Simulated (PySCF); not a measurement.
```yaml
atoms:
  - { symbol: C, position_ang: [-2.2098, -1.1378, -0.3471] }
  - { symbol: C, position_ang: [-1.6411, -0.0318, 0.5300] }
  - { symbol: C, position_ang: [-0.1435, 0.1788, 0.2977] }
  - { symbol: O, position_ang: [0.1650, 0.5330, -1.0469] }
  - { symbol: C, position_ang: [-0.0388, 1.8816, -1.3763] }
  - { symbol: Si, position_ang: [0.9811, -1.3481, 0.5366] }
  - { symbol: C, position_ang: [2.7393, -0.6995, 0.7312] }
  - { symbol: C, position_ang: [3.0059, 0.5493, 0.5650] }
  - { symbol: O, position_ang: [3.1608, 1.6941, 0.4253] }
  - { symbol: H, position_ang: [-1.9509, -0.9513, -1.3864] }
  - { symbol: H, position_ang: [-1.7982, -2.1020, -0.0577] }
  - { symbol: H, position_ang: [-3.2933, -1.1801, -0.2586] }
  - { symbol: H, position_ang: [-1.7892, -0.2718, 1.5848] }
  - { symbol: H, position_ang: [-2.1765, 0.9004, 0.3270] }
  - { symbol: H, position_ang: [0.1885, 0.9907, 0.9644] }
  - { symbol: H, position_ang: [0.5499, 2.5395, -0.7253] }
  - { symbol: H, position_ang: [0.2946, 2.0029, -2.4058] }
  - { symbol: H, position_ang: [-1.0945, 2.1667, -1.3048] }
  - { symbol: H, position_ang: [0.6229, -2.0821, 1.7607] }
  - { symbol: H, position_ang: [0.9023, -2.2067, -0.6461] }
  - { symbol: H, position_ang: [3.5166, -1.4089, 0.9353] }
```

Geometry: GFN2-xTB.

These are results of PBE0/pcSseg-1, SCF density, gas phase, non-relativistic (PySCF), not measurements.

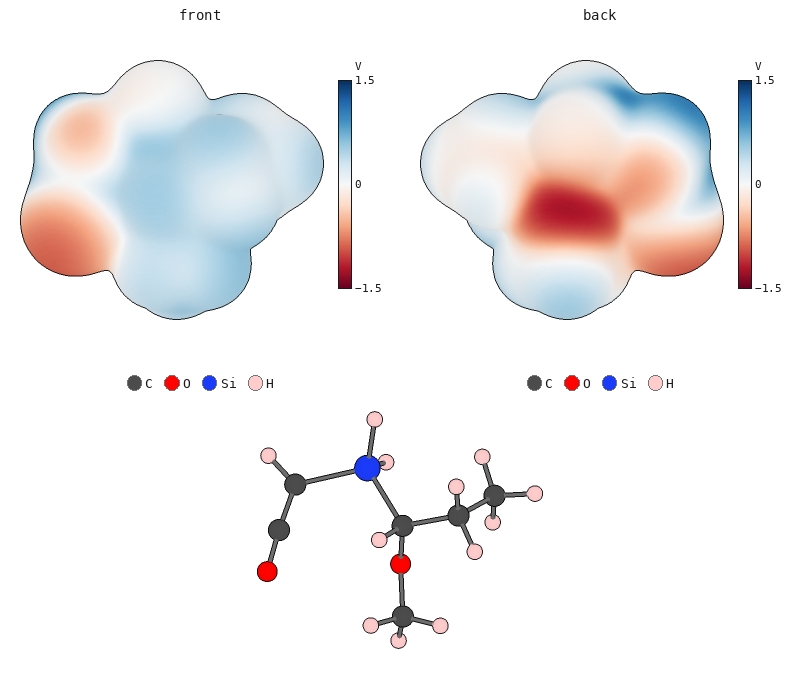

C₆H₁₂O₂Si (SMILES CC[C@H](OC)[SiH2]C=C=O). The electrostatic potential painted on the density surface at 0.001 e/bohr³, seen from the front and from behind; red is negative and blue positive. The bare structure is drawn below in the same view.

### Describe the electrostatic potential map.

The most negative region (about −1.2 V) lies over O4, the most positive (about +1.0 V) over Si6 and H21. O4 is a likely acceptor of a hydrogen bond.

### What dipole moment does the calculation give?

Its dipole moment is 1.28 D.

Timing: the PBE0/pcSseg-1 NMR shielding run behind this (21 atoms in its input) needed 97 s (wall time) on one thread of Arm Neoverse N1, with a peak memory of 0.99 GiB. The host was shared, so the time is rough.
